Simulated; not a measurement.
# A breaking trace: apex to apex contact, between Al (111) faces with pyramids, part 3 of 7

Wanted: the geometry, energy and conductance at each step of a pull.

DFT PBE, plane waves, PAW; relaxation of a junction, electrodes held but for their tips (the session's first sound run).

So far, conductance of the junction (G₀): step 3 (transmission, displacement 0 Å) 0.969.

## 5. Transmission between the leads, displacement 0.3 Å

This step: DFT PBE, plane waves, PAW; transmission of a junction between electrodes.

The transmission is computed for this geometry in the same way.

The input, input.yaml:

```yaml
crystal:
  lattice:
    - [8.570134188, 0.0, 0.0]
    - [4.285067094, 7.4219539206, 0.0]
    - [0.0, 0.0, 23.5369467319]
  atoms:
    - { symbol: Al, position: [0.722222222, 0.722222222, 0.0] }
    - { symbol: Al, position: [0.722222222, 0.055555556, 0.0] }
    - { symbol: Al, position: [0.722222222, 0.388888889, 0.0] }
    - { symbol: Al, position: [0.055555556, 0.722222222, 0.0] }
    - { symbol: Al, position: [0.0555555557, 0.0555555557, 0.0] }
    - { symbol: Al, position: [0.0555555557, 0.3888888887, 0.0] }
    - { symbol: Al, position: [0.388888889, 0.722222222, 0.0] }
    - { symbol: Al, position: [0.3888888887, 0.0555555557, 0.0] }
    - { symbol: Al, position: [0.388888889, 0.388888889, 0.0] }
    - { symbol: Al, position: [0.8333333333, 0.8333333333, 0.099099306] }
    - { symbol: Al, position: [0.833333333, 0.166666667, 0.099099306] }
    - { symbol: Al, position: [0.833333333, 0.5, 0.099099306] }
    - { symbol: Al, position: [0.166666667, 0.833333333, 0.099099306] }
    - { symbol: Al, position: [0.1666666667, 0.1666666667, 0.099099306] }
    - { symbol: Al, position: [0.166666667, 0.5, 0.099099306] }
    - { symbol: Al, position: [0.5, 0.833333333, 0.099099306] }
    - { symbol: Al, position: [0.5, 0.166666667, 0.099099306] }
    - { symbol: Al, position: [0.5, 0.5, 0.099099306] }
    - { symbol: Al, position: [0.9444444443, 0.9444444443, 0.198198612] }
    - { symbol: Al, position: [0.944444444, 0.277777778, 0.198198612] }
    - { symbol: Al, position: [0.9444444443, 0.6111111113, 0.198198612] }
    - { symbol: Al, position: [0.277777778, 0.944444444, 0.198198612] }
    - { symbol: Al, position: [0.277777778, 0.277777778, 0.198198612] }
    - { symbol: Al, position: [0.277777778, 0.611111111, 0.198198612] }
    - { symbol: Al, position: [0.6111111113, 0.9444444443, 0.198198612] }
    - { symbol: Al, position: [0.611111111, 0.277777778, 0.198198612] }
    - { symbol: Al, position: [0.611111111, 0.611111111, 0.198198612] }
    - { symbol: Al, position: [0.3882252823, 0.3882252823, 0.2909172411] }
    - { symbol: Al, position: [0.7235494353, 0.3882252823, 0.2909172411] }
    - { symbol: Al, position: [0.3882252823, 0.7235494353, 0.2909172411] }
    - { symbol: Al, position: [0.5, 0.5, 0.3814892077] }
    - { symbol: Al, position: [0.5, 0.5, 0.5194114863] }
    - { symbol: Al, position: [0.6117747177, 0.6117747177, 0.6099834529] }
    - { symbol: Al, position: [0.2764505647, 0.6117747177, 0.6099834529] }
    - { symbol: Al, position: [0.6117747177, 0.2764505647, 0.6099834529] }
    - { symbol: Al, position: [0.388888889, 0.388888889, 0.702702082] }
    - { symbol: Al, position: [0.388888889, 0.722222222, 0.702702082] }
    - { symbol: Al, position: [0.3888888887, 0.0555555557, 0.702702082] }
    - { symbol: Al, position: [0.722222222, 0.388888889, 0.702702082] }
    - { symbol: Al, position: [0.722222222, 0.722222222, 0.702702082] }
    - { symbol: Al, position: [0.722222222, 0.055555556, 0.702702082] }
    - { symbol: Al, position: [0.0555555557, 0.3888888887, 0.702702082] }
    - { symbol: Al, position: [0.055555556, 0.722222222, 0.702702082] }
    - { symbol: Al, position: [0.0555555557, 0.0555555557, 0.702702082] }
    - { symbol: Al, position: [0.5, 0.5, 0.801801388] }
    - { symbol: Al, position: [0.5, 0.833333333, 0.801801388] }
    - { symbol: Al, position: [0.5, 0.166666667, 0.801801388] }
    - { symbol: Al, position: [0.833333333, 0.5, 0.801801388] }
    - { symbol: Al, position: [0.8333333333, 0.8333333333, 0.801801388] }
    - { symbol: Al, position: [0.833333333, 0.166666667, 0.801801388] }
    - { symbol: Al, position: [0.166666667, 0.5, 0.801801388] }
    - { symbol: Al, position: [0.166666667, 0.833333333, 0.801801388] }
    - { symbol: Al, position: [0.1666666667, 0.1666666667, 0.801801388] }
    - { symbol: Al, position: [0.611111111, 0.611111111, 0.900900694] }
    - { symbol: Al, position: [0.6111111113, 0.9444444443, 0.900900694] }
    - { symbol: Al, position: [0.611111111, 0.277777778, 0.900900694] }
    - { symbol: Al, position: [0.9444444443, 0.6111111113, 0.900900694] }
    - { symbol: Al, position: [0.9444444443, 0.9444444443, 0.900900694] }
    - { symbol: Al, position: [0.944444444, 0.277777778, 0.900900694] }
    - { symbol: Al, position: [0.277777778, 0.611111111, 0.900900694] }
    - { symbol: Al, position: [0.277777778, 0.944444444, 0.900900694] }
    - { symbol: Al, position: [0.277777778, 0.277777778, 0.900900694] }
kpoints:
  mp_grid: { grid: [4, 4, 1] }
scf:
  occupations: { method: fermi_dirac, width: 0.1 }
hamiltonian:
  xc: pbe
output:
  transmission:
    leads: [[53, 0]]
    e_range: [-0.42, 0.42]
    de: 0.035
    kmesh: [4, 4]
  write_potential: true
  write_density: true
  volumetric_format: npy
```

The run is started by

```sh
dft run input.yaml --threads 16 --pin off --max-ram 61440MiB --backend cuda --events-out ev --progress --plain --runs-dir out --max-vram 78GiB
```

Numbers of over 12 decimals in the logs are rounded to 6 here.

Output:

```text
[...]
Crystal: 62 atoms, lattice volume = 1497.118 Å³
Basis set: ecut = 420 eV, 29305 PW (Γ)
Bands: 155, of which v1, the nominal top of the filled ones, is band 93 counted from 1 (92 counted from 0)
Symmetry: 12 space group operations
[...]
k-points: 4 of 16
[...]
SCF iter   1: F=—  HF=-33315.380374 eV  |F-HF|=—  |Δ(HF+E_count)|=         —  Δρ=2.17e-3  dr2=1.23e0  ethr=1.77e-3  ⟨swp⟩=9.0  Hψ=3711  notcnv=0  defer=13
[...]
SCF iter   7: F=-33315.317017 eV  HF=-33315.317017 eV  |F-HF|=7.52e-9  |Δ(HF+E_count)|=   1.57e-7  Δρ=8.71e-7  dr2=2.02e-8  ethr=5.38e-11  ⟨swp⟩=23.8  Hψ=2980  notcnv=0
SCF 1 converged in 7 iterations: F = -33315.317017 eV  dr2 = 2.02e-8
[...]
transmission: 16 of 120 steps passed
transmission: 30 of 120 steps passed
[...]
transmission: 120 of 120 steps passed
[...]
SCF converged after 7 iterations
[...]
--- Transmission ---
  basis      : 559 plane waves across, 30 finite elements along
  points     : 4, standing for a mesh of 4 x 4
  on the GPU : 4 of these points
[...]
filled         : 15.4 meV over the level at which it is neutral
    channels       : 1.206250e1 a spin
[...]
junction   : crystal 0 to crystal 0, -0.47 to 20.74 Å
    transmission   : 1.024259e0 a spin
[...]
resistance     : 7.2835e-3 Ω µm² beyond half of each lead's own
```

Run time: 42 s. Hardware: 1 × NVIDIA GB200 with 16 threads of Arm Neoverse V2, shared host; peak memory 4.5 GiB; 5.4 min of CPU time.

Numbers from this step:

```yaml
energy_at_zero_smearing: -33314.8831 eV
transmission_at_the_energy_nearest_the_fermi_level_one_spin: 1.024
step_of_the_lead_s_hamiltonian: 42.4 meV
conductance_of_the_junction: 1.030 G₀
channels_of_the_bulk_lead_one_spin_mean_over_the_mesh: 12.06
```

The transmission, one spin by energy, zero at the Fermi level:

| energy (eV) | transmission, one spin |
| --- | --- |
| -0.420 | 0.991 |
| -0.385 | 0.999 |
| -0.315 | 1.01 |
| -0.280 | 1.01 |
| -0.210 | 1.04 |
| -0.175 | 1.04 |
| -0.140 | 1.06 |
| -0.105 | 1.11 |
| -0.070 | 1.03 |
| -0.035 | 1.01 |
| 0.000 | 1.02 |
| 0.035 | 1.04 |
| 0.070 | 1.05 |
| 0.140 | 1.07 |
| 0.175 | 1.07 |
| 0.210 | 1.08 |
| 0.280 | 1.09 |
| 0.315 | 1.10 |
| 0.385 | 1.08 |
| 0.420 | 1.08 |

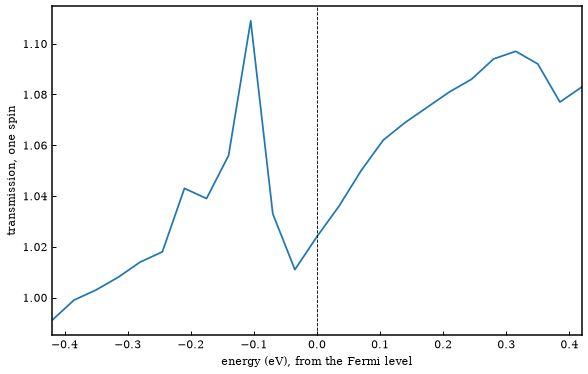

Transmission, one spin, plotted against energy.

The conductance is 1.03 G₀. The conductance is 1.1 times that of the last run that gave one. The lead's Hamiltonian steps by 42.4 meV, which the program calls too much for a lead. The largest term of the program's error estimate is 413 %, from the steps of its leads' Hamiltonians or their offsets.

## 6. Relaxation of the scattering region, displacement 0.6 Å

This step: DFT PBE, plane waves, PAW; relaxation of a junction, electrodes held but for their tips.

The electrodes are moved to a displacement of 0.6 Å, starting from the last relaxed geometry, with the added length put in thirds behind each tip atom and into one gap between the tips; the free atoms then relax.

The cell differs from the one that the last finished run ended in (c 23.537 → 23.837 Å).

The input, input.yaml:

```yaml
crystal:
  lattice:
    - [8.570134188, 0.0, 0.0]
    - [4.285067094, 7.4219539206, 0.0]
    - [0.0, 0.0, 23.8369467319]
  atoms:
    - { symbol: Al, position: [0.722222222, 0.722222222, 0.0] }
    - { symbol: Al, position: [0.722222222, 0.055555556, 0.0] }
    - { symbol: Al, position: [0.722222222, 0.388888889, 0.0] }
    - { symbol: Al, position: [0.055555556, 0.722222222, 0.0] }
    - { symbol: Al, position: [0.055555556, 0.055555556, 0.0] }
    - { symbol: Al, position: [0.055555556, 0.388888889, 0.0] }
    - { symbol: Al, position: [0.388888889, 0.722222222, 0.0] }
    - { symbol: Al, position: [0.388888889, 0.055555556, 0.0] }
    - { symbol: Al, position: [0.388888889, 0.388888889, 0.0] }
    - { symbol: Al, position: [0.833333333, 0.833333333, 0.097852091] }
    - { symbol: Al, position: [0.833333333, 0.166666667, 0.097852091] }
    - { symbol: Al, position: [0.833333333, 0.5, 0.097852091] }
    - { symbol: Al, position: [0.166666667, 0.833333333, 0.097852091] }
    - { symbol: Al, position: [0.166666667, 0.166666667, 0.097852091] }
    - { symbol: Al, position: [0.166666667, 0.5, 0.097852091] }
    - { symbol: Al, position: [0.5, 0.833333333, 0.097852091] }
    - { symbol: Al, position: [0.5, 0.166666667, 0.097852091] }
    - { symbol: Al, position: [0.5, 0.5, 0.097852091] }
    - { symbol: Al, position: [0.944444444, 0.944444444, 0.195704182] }
    - { symbol: Al, position: [0.944444444, 0.277777778, 0.195704182] }
    - { symbol: Al, position: [0.944444444, 0.611111111, 0.195704182] }
    - { symbol: Al, position: [0.277777778, 0.944444444, 0.195704182] }
    - { symbol: Al, position: [0.277777778, 0.277777778, 0.195704182] }
    - { symbol: Al, position: [0.277777778, 0.611111111, 0.195704182] }
    - { symbol: Al, position: [0.611111111, 0.944444444, 0.195704182] }
    - { symbol: Al, position: [0.611111111, 0.277777778, 0.195704182] }
    - { symbol: Al, position: [0.611111111, 0.611111111, 0.195704182] }
    - { symbol: Al, position: [0.388225282, 0.388225282, 0.287255901] }
    - { symbol: Al, position: [0.723549435, 0.388225282, 0.287255901] }
    - { symbol: Al, position: [0.388225282, 0.723549435, 0.287255901] }
    - { symbol: Al, position: [0.5, 0.5, 0.380883142] }
    - { symbol: Al, position: [0.5, 0.5, 0.521264767] }
    - { symbol: Al, position: [0.611774718, 0.611774718, 0.614892008] }
    - { symbol: Al, position: [0.276450565, 0.611774718, 0.614892008] }
    - { symbol: Al, position: [0.611774718, 0.276450565, 0.614892008] }
    - { symbol: Al, position: [0.388888889, 0.388888889, 0.706443726] }
    - { symbol: Al, position: [0.388888889, 0.722222222, 0.706443726] }
    - { symbol: Al, position: [0.388888889, 0.055555556, 0.706443726] }
    - { symbol: Al, position: [0.722222222, 0.388888889, 0.706443726] }
    - { symbol: Al, position: [0.722222222, 0.722222222, 0.706443726] }
    - { symbol: Al, position: [0.722222222, 0.055555556, 0.706443726] }
    - { symbol: Al, position: [0.055555556, 0.388888889, 0.706443726] }
    - { symbol: Al, position: [0.055555556, 0.722222222, 0.706443726] }
    - { symbol: Al, position: [0.055555556, 0.055555556, 0.706443726] }
    - { symbol: Al, position: [0.5, 0.5, 0.804295818] }
    - { symbol: Al, position: [0.5, 0.833333333, 0.804295818] }
    - { symbol: Al, position: [0.5, 0.166666667, 0.804295818] }
    - { symbol: Al, position: [0.833333333, 0.5, 0.804295818] }
    - { symbol: Al, position: [0.833333333, 0.833333333, 0.804295818] }
    - { symbol: Al, position: [0.833333333, 0.166666667, 0.804295818] }
    - { symbol: Al, position: [0.166666667, 0.5, 0.804295818] }
    - { symbol: Al, position: [0.166666667, 0.833333333, 0.804295818] }
    - { symbol: Al, position: [0.166666667, 0.166666667, 0.804295818] }
    - { symbol: Al, position: [0.611111111, 0.611111111, 0.902147909] }
    - { symbol: Al, position: [0.611111111, 0.944444444, 0.902147909] }
    - { symbol: Al, position: [0.611111111, 0.277777778, 0.902147909] }
    - { symbol: Al, position: [0.944444444, 0.611111111, 0.902147909] }
    - { symbol: Al, position: [0.944444444, 0.944444444, 0.902147909] }
    - { symbol: Al, position: [0.944444444, 0.277777778, 0.902147909] }
    - { symbol: Al, position: [0.277777778, 0.611111111, 0.902147909] }
    - { symbol: Al, position: [0.277777778, 0.944444444, 0.902147909] }
    - { symbol: Al, position: [0.277777778, 0.277777778, 0.902147909] }
kpoints:
  mp_grid: { grid: [2, 2, 1] }
scf:
  occupations: { method: fermi_dirac, width: 0.1 }
hamiltonian:
  xc: pbe
relax:
  constraints:
    - { sites: [0, 1, 2, 3, 4, 5, 6, 7, 8, 9, 10, 11, 12, 13, 14, 15, 16, 17, 18, 19, 20, 21, 22, 23, 24, 25, 26, 35, 36, 37, 38, 39, 40, 41, 42, 43, 44, 45, 46, 47, 48, 49, 50, 51, 52, 53, 54, 55, 56, 57, 58, 59, 60, 61] }
  f_tol: 0.05
  max_steps: 45
```

Output:

```text
[...]
Crystal: 62 atoms, lattice volume = 1516.200 Å³
Basis set: ecut = 420 eV, 29629 PW (Γ), exchange–correlation on 120×120×320 points (8 copies of the dense FFT grid, shifted against one another)
Bands: 155, of which v1, the nominal top of the filled ones, is band 93 counted from 1 (92 counted from 0)
Symmetry: 12 space group operations
[...]
k-points: 2 of 4
[...]
- { symbol: Al, position: [0.388889, 0.055556, -1.4516126763881014e-10] }
    - { symbol: Al, position: [0.388889, 0.388889, -1.4516126763881014e-10] }
    - { symbol: Al, position: [0.833333, 0.833333, 0.097852] }
    - { symbol: Al, position: [0.833333, 0.166667, 0.097852] }
    - { symbol: Al, position: [0.833333, 0.500000, 0.097852] }
[...]
- { symbol: Al, position: [0.944444, 0.277778, 0.902148] }
    - { symbol: Al, position: [0.277777778, 0.611111, 0.902148] }
    - { symbol: Al, position: [0.277778, 0.944444, 0.902148] }
    - { symbol: Al, position: [0.277778, 0.277778, 0.902148] }
[key lines of the parts left out:]
SCF converged after 6 iterations
```

Wall time 1.6 s (1 × NVIDIA GB200 with 16 threads); peak memory 1.2 GiB.

Step by step:

| step | energy less that of the first step (eV) | largest force component (eV/Å) |
| --- | --- | --- |
| 1 | 0.0000 | 0.4141 |
| 2 | -0.0420 | 0.1359 |
| 3 | -0.0489 | 0.0367 |

Forces are held to the 12 operations that the run works with; a distortion that breaks them can't arise in this run.

The atoms that moved most (Å):

| atom | dx | dy | dz | length |
| --- | --- | --- | --- | --- |
| Al31 | 0.000 | 0.000 | -0.141 | 0.141 |
| Al32 | 0.000 | 0.000 | 0.141 | 0.141 |
| Al29 | 0.006 | -0.004 | -0.012 | 0.014 |
| Al30 | 0.000 | 0.007 | -0.012 | 0.014 |
| Al28 | -0.006 | -0.004 | -0.012 | 0.014 |
| Al35 | 0.000 | -0.007 | 0.012 | 0.014 |
| Al34 | -0.006 | 0.004 | 0.012 | 0.014 |
| Al33 | 0.006 | 0.004 | 0.012 | 0.014 |

The largest force component on a free atom ends at 0.037 eV/Å, under the limit of 0.05. The apex atoms end 3.63 Å apart.

## 7. Transmission between the leads, displacement 0.6 Å

This step: DFT PBE, plane waves, PAW; transmission of a junction between electrodes.

The transmission is computed for this geometry in the same way.

The input, input.yaml:

```yaml
crystal:
  lattice:
    - [8.570134188, 0.0, 0.0]
    - [4.285067094, 7.4219539206, 0.0]
    - [0.0, 0.0, 23.8369467319]
  atoms:
    - { symbol: Al, position: [0.722222222, 0.722222222, -1.0e-10] }
    - { symbol: Al, position: [0.722222222, 0.055555556, -1.0e-10] }
    - { symbol: Al, position: [0.722222222, 0.388888889, -1.0e-10] }
    - { symbol: Al, position: [0.055555556, 0.722222222, -1.0e-10] }
    - { symbol: Al, position: [0.0555555557, 0.0555555557, -1.0e-10] }
    - { symbol: Al, position: [0.0555555557, 0.3888888887, -1.0e-10] }
    - { symbol: Al, position: [0.388888889, 0.722222222, -1.0e-10] }
    - { symbol: Al, position: [0.3888888887, 0.0555555557, -1.0e-10] }
    - { symbol: Al, position: [0.388888889, 0.388888889, -1.0e-10] }
    - { symbol: Al, position: [0.8333333333, 0.8333333333, 0.0978520909] }
    - { symbol: Al, position: [0.833333333, 0.166666667, 0.0978520909] }
    - { symbol: Al, position: [0.833333333, 0.5, 0.0978520909] }
    - { symbol: Al, position: [0.166666667, 0.833333333, 0.0978520909] }
    - { symbol: Al, position: [0.1666666667, 0.1666666667, 0.0978520909] }
    - { symbol: Al, position: [0.166666667, 0.5, 0.0978520909] }
    - { symbol: Al, position: [0.5, 0.833333333, 0.0978520909] }
    - { symbol: Al, position: [0.5, 0.166666667, 0.0978520909] }
    - { symbol: Al, position: [0.5, 0.5, 0.0978520909] }
    - { symbol: Al, position: [0.9444444443, 0.9444444443, 0.1957041824] }
    - { symbol: Al, position: [0.944444444, 0.277777778, 0.1957041824] }
    - { symbol: Al, position: [0.9444444443, 0.6111111113, 0.1957041824] }
    - { symbol: Al, position: [0.277777778, 0.944444444, 0.1957041824] }
    - { symbol: Al, position: [0.277777778, 0.277777778, 0.1957041824] }
    - { symbol: Al, position: [0.277777778, 0.611111111, 0.1957041824] }
    - { symbol: Al, position: [0.6111111113, 0.9444444443, 0.1957041824] }
    - { symbol: Al, position: [0.611111111, 0.277777778, 0.1957041824] }
    - { symbol: Al, position: [0.611111111, 0.611111111, 0.1957041824] }
    - { symbol: Al, position: [0.3877434784, 0.3877434784, 0.2867430407] }
    - { symbol: Al, position: [0.7245130432, 0.3877434784, 0.2867430407] }
    - { symbol: Al, position: [0.3877434784, 0.7245130432, 0.2867430407] }
    - { symbol: Al, position: [0.5, 0.5, 0.374966141] }
    - { symbol: Al, position: [0.5, 0.5, 0.5271817677] }
    - { symbol: Al, position: [0.6122565216, 0.6122565216, 0.6154048681] }
    - { symbol: Al, position: [0.2754869568, 0.6122565216, 0.6154048681] }
    - { symbol: Al, position: [0.6122565216, 0.2754869568, 0.6154048681] }
    - { symbol: Al, position: [0.388888889, 0.388888889, 0.7064437264] }
    - { symbol: Al, position: [0.388888889, 0.722222222, 0.7064437264] }
    - { symbol: Al, position: [0.3888888887, 0.0555555557, 0.7064437264] }
    - { symbol: Al, position: [0.722222222, 0.388888889, 0.7064437264] }
    - { symbol: Al, position: [0.722222222, 0.722222222, 0.7064437264] }
    - { symbol: Al, position: [0.722222222, 0.055555556, 0.7064437264] }
    - { symbol: Al, position: [0.0555555557, 0.3888888887, 0.7064437264] }
    - { symbol: Al, position: [0.055555556, 0.722222222, 0.7064437264] }
    - { symbol: Al, position: [0.0555555557, 0.0555555557, 0.7064437264] }
    - { symbol: Al, position: [0.5, 0.5, 0.8042958179] }
    - { symbol: Al, position: [0.5, 0.833333333, 0.8042958179] }
    - { symbol: Al, position: [0.5, 0.166666667, 0.8042958179] }
    - { symbol: Al, position: [0.833333333, 0.5, 0.8042958179] }
    - { symbol: Al, position: [0.8333333333, 0.8333333333, 0.8042958179] }
    - { symbol: Al, position: [0.833333333, 0.166666667, 0.8042958179] }
    - { symbol: Al, position: [0.166666667, 0.5, 0.8042958179] }
    - { symbol: Al, position: [0.166666667, 0.833333333, 0.8042958179] }
    - { symbol: Al, position: [0.1666666667, 0.1666666667, 0.8042958179] }
    - { symbol: Al, position: [0.611111111, 0.611111111, 0.9021479089] }
    - { symbol: Al, position: [0.6111111113, 0.9444444443, 0.9021479089] }
    - { symbol: Al, position: [0.611111111, 0.277777778, 0.9021479089] }
    - { symbol: Al, position: [0.9444444443, 0.6111111113, 0.9021479089] }
    - { symbol: Al, position: [0.9444444443, 0.9444444443, 0.9021479089] }
    - { symbol: Al, position: [0.944444444, 0.277777778, 0.9021479089] }
    - { symbol: Al, position: [0.277777778, 0.611111111, 0.9021479089] }
    - { symbol: Al, position: [0.277777778, 0.944444444, 0.9021479089] }
    - { symbol: Al, position: [0.277777778, 0.277777778, 0.9021479089] }
kpoints:
  mp_grid: { grid: [4, 4, 1] }
scf:
  occupations: { method: fermi_dirac, width: 0.1 }
hamiltonian:
  xc: pbe
output:
  transmission:
    leads: [[53, 0]]
    e_range: [-0.42, 0.42]
    de: 0.035
    kmesh: [4, 4]
  write_potential: true
  write_density: true
  volumetric_format: npy
```

Output:

```text
[...]
Crystal: 62 atoms, lattice volume = 1516.200 Å³
Basis set: ecut = 420 eV, 29629 PW (Γ)
Bands: 155, of which v1, the nominal top of the filled ones, is band 93 counted from 1 (92 counted from 0)
Symmetry: 12 space group operations
[...]
k-points: 4 of 16
[...]
SCF converged after 7 iterations
[...]
--- Transmission ---
  basis      : 559 plane waves across, 30 finite elements along
  points     : 4, standing for a mesh of 4 x 4
  on the GPU : 4 of these points
[...]
filled         : 16.3 meV over the level at which it is neutral
    channels       : 1.206250e1 a spin
[...]
junction   : crystal 0 to crystal 0, -0.47 to 21.04 Å
    transmission   : 9.869246e-1 a spin
[...]
resistance     : 7.6097e-3 Ω µm² beyond half of each lead's own
```

Elapsed: 38 s, on 1 × NVIDIA GB200 with 16 threads; peak memory 4.8 GiB.

The conductance is 0.990 G₀. The conductance is 0.96 times that of the last run that gave one. The lead's Hamiltonian steps by 39.2 meV, which the program calls too much for a lead. The largest term of the program's error estimate is 5 %, from the steps of its leads' Hamiltonians or their offsets.

(Continued in part 4 of 7.)

[Logs are printed without paths, hosts, clocks, repeated set-up lines and the standing remarks that a program may print on its own settings, such as how far it seeks lower states.]

[Hosts, paths, dates, database ids (printed as entryN), source tags and the programs' standing remarks are cut or masked in the printed files.]
